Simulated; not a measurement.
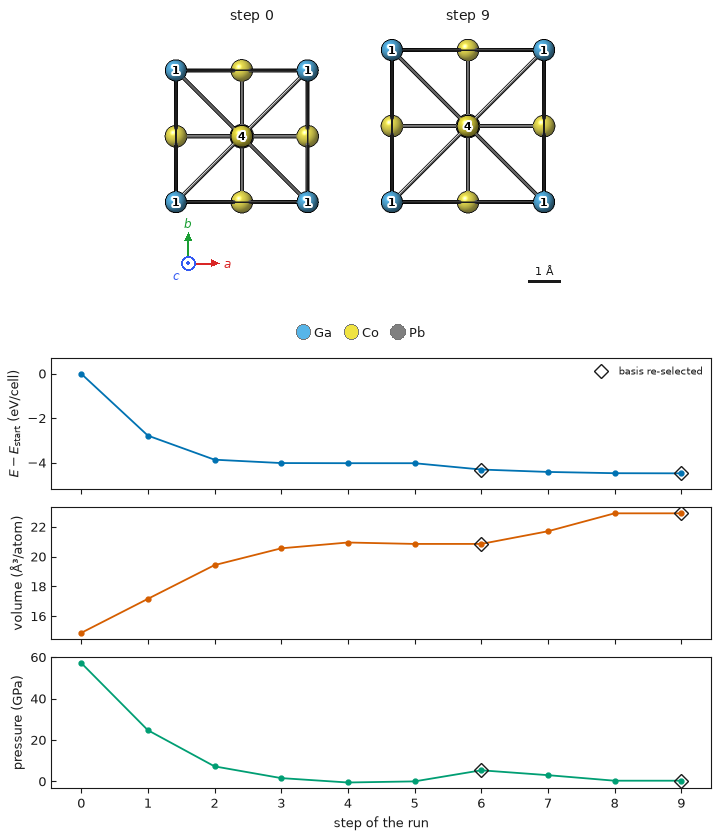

First and last geometry of a relaxation of crystalline GaCo$_{3}$Pb (built on the cubic perovskite type) (coarse preliminary run), with the history of the run. Style: ball-and-stick. Shown: the cell of the calculation, along the c axis.

Case: cubic perovskite type (Pm-3m, No. 221).

These are results of DFT PBE, scalar-relativistic, plane waves, PAW, not measurements. Set-up: plane-wave cutoff 420 eV; k-point mesh 4 × 4 × 4; occupations gaussian; smearing width 0.1 eV; collinear spin; cell and atoms relaxed; force threshold 0.04 eV/Å; at most 70 steps.

Q: Did the run converge, and what did it change?

A: It converged. The atoms keep their places relative to the cell (all moves are under 0.005 Å). Cell: a = b = c 4.206 → 4.857 Å (+15.5 %). Volume +53.9 %. Near-neighbour distances that change, for instance: Co–Ga 2.974 → 3.434 Å, Co–Pb 2.103 → 2.428 Å. The space group stays Pm-3m (No. 221). Over 7 accepted moves (9 points after the start) the energy falls by 4.474 eV per cell of the calculation. All forces vanish by symmetry, so only the cell relaxes. The pressure goes from 57.25 to 0.35 GPa. The SCF was repeated twice at an unchanged geometry on a basis and grid sized afresh for the cell, which shifted the energy by 0.284 eV per cell of the calculation at most.

Limits of the set-up: the k-point mesh may be coarse for a cell with partly filled bands.

Run time: the PBE cell relaxation behind this (5 atoms in its input) took 76 s of wall time on one thread of Arm Neoverse V2, with a peak memory of 0.48 GiB. Command: `dft run input.yaml --threads 1 --pin off --max-ram 2560MiB --backend cpu --events-out ev --progress --plain --runs-dir out`. The host was shared, and the program was a development build.
